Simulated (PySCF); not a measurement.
## Electronic structure of ZnCl (doublet) in real space

```xyz
2

Zn    0.0000    0.0000   -0.7606
Cl    0.0000    0.0000    1.3904
```

These are results of PySCF, PBE0/cc-pVDZ(-PP), non-relativistic Hamiltonian with scalar-relativistic core potentials where named, at a bond length of 2.151 Å, not measurements.

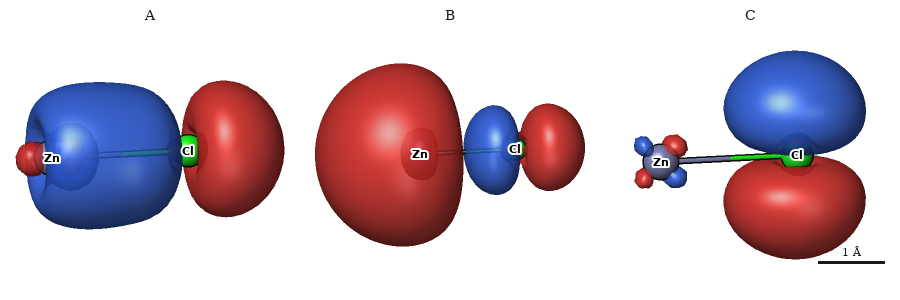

Figure 1. Three frontier β-spin orbitals, each drawn at the value that holds 80 % of its norm (red and blue are the two phases), in no order; of a degenerate pair one member is drawn.

Question: Label each orbital by symmetry, say whether it is occupied, and order them by energy.

Answer: Orbital A: σ, occupied in this spin, −10.02 eV; shared between the atoms (Zn 30 %, Cl 70 %).
Orbital C: π, occupied in this spin, −8.56 eV; mainly on Cl (95 %).
Orbital B: σ, empty in this spin, −3.67 eV; mainly on Zn (85 %).

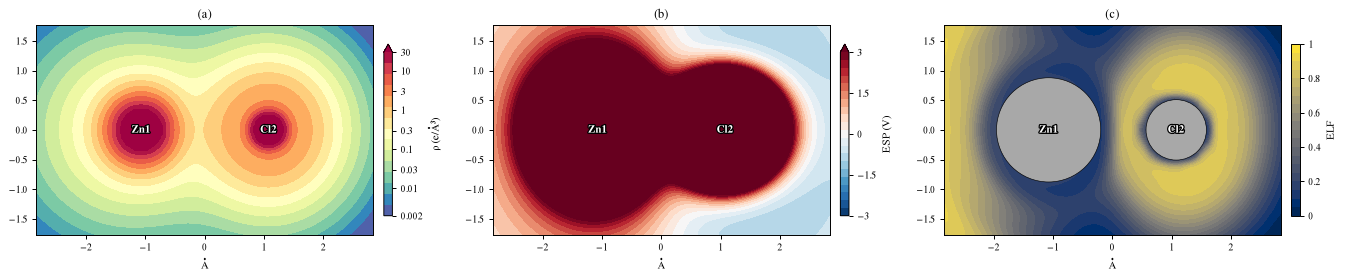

Figure 2. (a) electron density; (b) electrostatic potential; (c) ELF on a plane that holds the molecular axis. Grey discs cover the atomic cores in the ELF map.

Question: Read the bonding off the picture.

Answer:
- The plane passes through Zn and Cl nuclei.
- Zn–Cl (2.15 Å): ρ is about 0.66 e/Å³ halfway; the ELF peaks at about 0.80 in the valence shell of Cl, 0.9 Å from its nucleus, and is about 0.45 at the midpoint.
- The ELF also peaks beside Cl2, away from the bonds: non-bonding electrons, paired or unpaired.
- In this plane, outside the dense part of the molecule, the potential is most negative (−0.9 V) near Cl2.

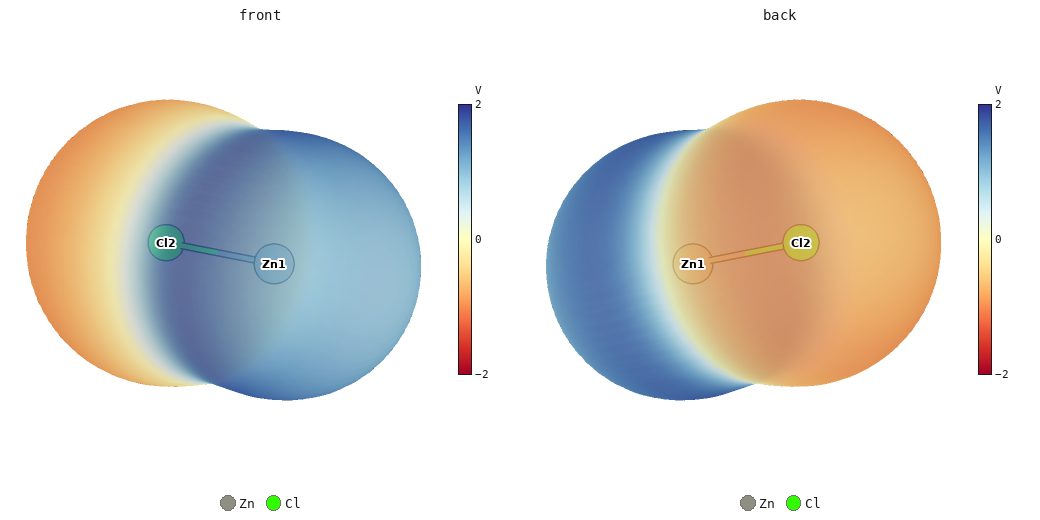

Figure 3. The electrostatic potential painted on the density surface at 0.002 e/bohr³, seen from the front and from behind; red is negative and blue positive.

Question: Describe the electrostatic potential map.

Answer: The most negative region (about −0.9 V, or −21 kcal/mol for a unit charge) lies over Cl2, the most positive (about +1.7 V, or +39 kcal/mol for a unit charge) over Zn1.
